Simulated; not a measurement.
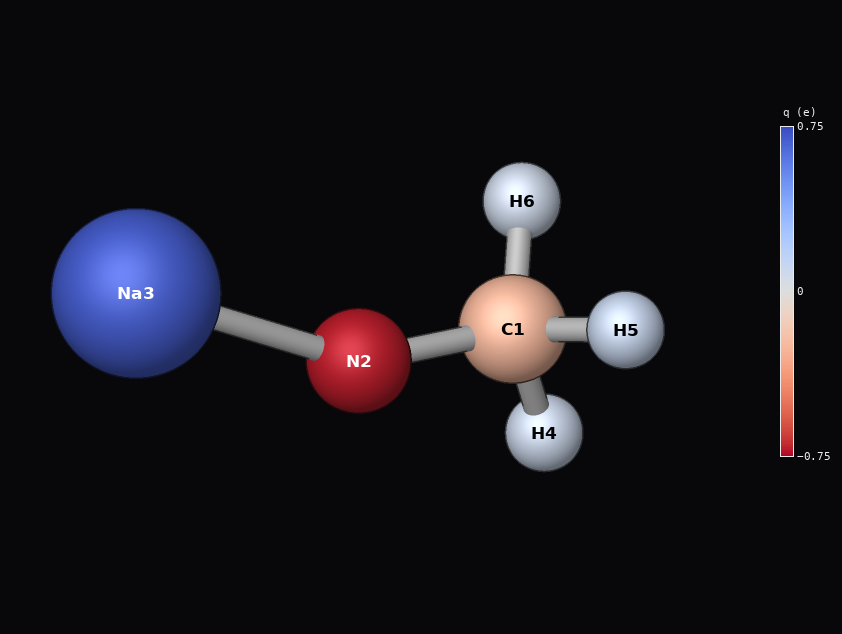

Atoms are coloured by their Mulliken charges. The species is neutral and a spin doublet. The computed structure is the end point of a PBE0-D4/def2-TZVP optimisation. No frequency run is at hand to confirm it as a minimum. Method: UKS PBE0-D4/def2-TZVP.

List the Mulliken charges.

| atom | value (e) |
| --- | --- |
| C1 | −0.24 |
| N2 | −0.71 |
| Na3 | 0.68 |
| H4 | 0.09 |
| H5 | 0.11 |
| H6 | 0.07 |

Mulliken values depend strongly on the basis set and can even reverse the polarity of a bond.

Cost: the PBE0-D4/def2-TZVP relaxation behind this (6 atoms in its input) needed 42 s of wall time on 2 threads of Intel Xeon 6975P-C. The host was shared with other jobs. The program was a development build.
